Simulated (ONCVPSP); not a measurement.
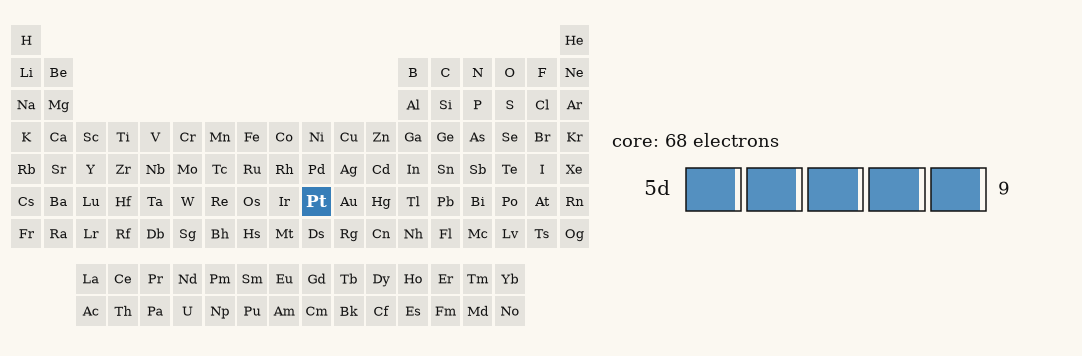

*Left, the place of platinum in the periodic table; right, the valence shells of the reference configuration: a box for each of the 2l + 1 orbitals, shaded by the share of the shell that is filled, with the electron count at the right.*

**Run report: Pt, pseudopotential generation**

- system: platinum (Pt, Z = 78), core [Xe] 4f14, reference valence 5d9 (an ion of charge +1), valence charge 10.
- method: ONCV potential, PBE, scalar-relativistic, made with ONCVPSP 4.0.1

## Outcome

- outcome: ended with an error
- hardware: 1 CPU thread, shared host
- wall time: 1.1 s

## Diagnosis

The generator stopped with the message “ERROR pspot: first pseudo wave function has node, program will stop”. In words: the optimised pseudo-wave of the first projector has a node, so the radial equation cannot be inverted for a potential. It was at work on the p channel when it stopped.

## The input
```
# ATOM AND REFERENCE CONFIGURATION
# atsym  z   nc   nv     iexc    psfile
  Pt 78.00   12    1        4      upf
#
#   n    l    f
    1    0    2.00
    2    0    2.00
    2    1    6.00
    3    0    2.00
    3    1    6.00
    3    2   10.00
    4    0    2.00
    4    1    6.00
    4    2   10.00
    4    3   14.00
    5    0    2.00
    5    1    6.00
    5    2    9.00
#
# PSEUDOPOTENTIAL AND OPTIMIZATION
# lmax
    2
#
#   l,   rc,      ep,       ncon, nbas, qcut
    0    2.40    0.07    4    8    2.70
    1    2.05    0.03    4    8    4.80
    2    2.25    0.00    4    8    7.80
#
# LOCAL POTENTIAL
# lloc, lpopt,  rc(5),   dvloc0
    4    5    1.70    6.00
#
# VANDERBILT-KLEINMAN-BYLANDER PROJECTORs
# l, nproj, debl
    0    2    3.80
    1    2    2.50
    2    1    0.50
#
# MODEL CORE CHARGE
# icmod, fcfact, rcfact
    0    0.00    0.00
#
# LOG DERIVATIVE ANALYSIS
# epsh1, epsh2, depsh
   -2.00    5.00    0.02
#
# OUTPUT GRID
# rlmax, drl
    6.00    0.01
#
# TEST CONFIGURATIONS
# ncnf
    4
# nvcnf
#   n    l    f
    2
    5    2    9.00
    6    0    1.00
#
    1
    5    2    8.00
#
    1
    5    2    7.00
#
    2
    5    2    8.00
    6    0    2.00
#
```

Command:
```bash
oncvpsp.x < Pt.dat > Pt.out
```

## Log (extracts)
```
ONCVPSP  (Optimized Norm-Conservinng Vanderbilt PSeudopotential)
scalar-relativistic version 4.0.1

#   n    l    f        energy (Ha)
    1    0    2.00    -2.8828924E+03
    2    0    2.00    -5.0668531E+02
    2    1    6.00    -4.3908875E+02
    3    0    2.00    -1.1924689E+02
    3    1    6.00    -9.9565750E+01
    3    2   10.00    -7.8244366E+01
    4    0    2.00    -2.5861062E+01
    4    1    6.00    -1.9408207E+01
    4    2   10.00    -1.1576756E+01
    4    3   14.00    -2.8762104E+00
    5    0    2.00    -4.0443679E+00
    5    1    6.00    -2.3631523E+00
    5    2    9.00    -5.2566799E-01

Reference configufation results
  iterations    27
  all-electron total energy (Ha)   -1.84131776D+04

Begin loop to  construct optimized pseudo wave functions
and semi-local pseudopoentials for all angular momenta

WARNING wellstate: moderately localized bound state found for n= 6 l=  0
WARNING scattering state with energy  0.05000000
WARNING will be used for the first projector

   Wellstate for l =  0  n =  7
     eigenvalue =   0.0500
     asymptotic potential =   0.5500
     half-point radius =  6.5974

   Wellstate for l =  0  n =  9
     eigenvalue =   3.8500
     asymptotic potential =   4.3500
     half-point radius =  4.0238

Calculating optimized projector #   1

 for l=   0

    Fraction of norm inside rc  0.148168
    Optimizing pswf for qcut=   2.69 a_B^-1,  ecut=   3.63 Ha
    Residual kinetic energy error=  2.74D-03 Ha

    Energy error per electron        Cutoff
         Ha          eV             Ha
         0.01000     0.27211        2.68
         0.00100     0.02721        6.93
         0.00010     0.00272       26.49
         0.00001     0.00027       31.68

Calculating optimized projector #   2

 for l=   0

    Fraction of norm inside rc  0.126092
    Optimizing pswf for qcut=   2.69 a_B^-1,  ecut=   3.63 Ha
    Residual kinetic energy error=  3.72D-01 Ha

    Energy error per electron        Cutoff
         Ha          eV             Ha
         0.01000     0.27211       22.71
         0.00100     0.02721       38.71
         0.00010     0.00272       43.73
         0.00001     0.00027       56.48

   Wellstate for l =  1  n =  7
     eigenvalue =   0.0300
     asymptotic potential =   0.5300
     half-point radius = 11.3046

   Wellstate for l =  1  n =  8
     eigenvalue =   2.5300
     asymptotic potential =   3.0300
     half-point radius =  3.9006

Calculating optimized projector #   1

 for l=   1

    Fraction of norm inside rc  0.043195
    Optimizing pswf for qcut=   4.80 a_B^-1,  ecut=  11.52 Ha
    Residual kinetic energy error=  1.82D-04 Ha
 ERROR pspot:  first pseudo wave function has node,          program will stop
 ERROR pspot: try changing psp parameters for this l
```

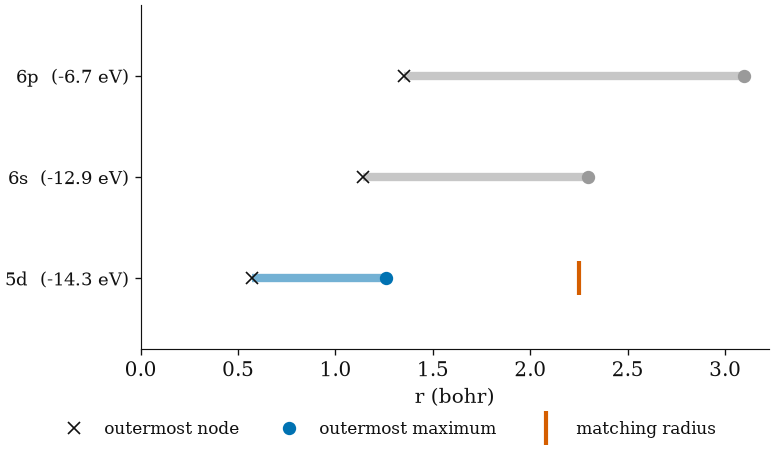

*Outer shells of the all-electron reference atom: each bar runs from the outermost node (or the nucleus) to the outermost maximum of u(r); the tick is the radius chosen for the pseudo-wave. Shells without a tick have no pseudo-wave of their own. Levels, nodes and maxima are from ld1.x, scalar-relativistic.*

- Radii against the shells: 5d: 2.25 bohr, outside the maximum.
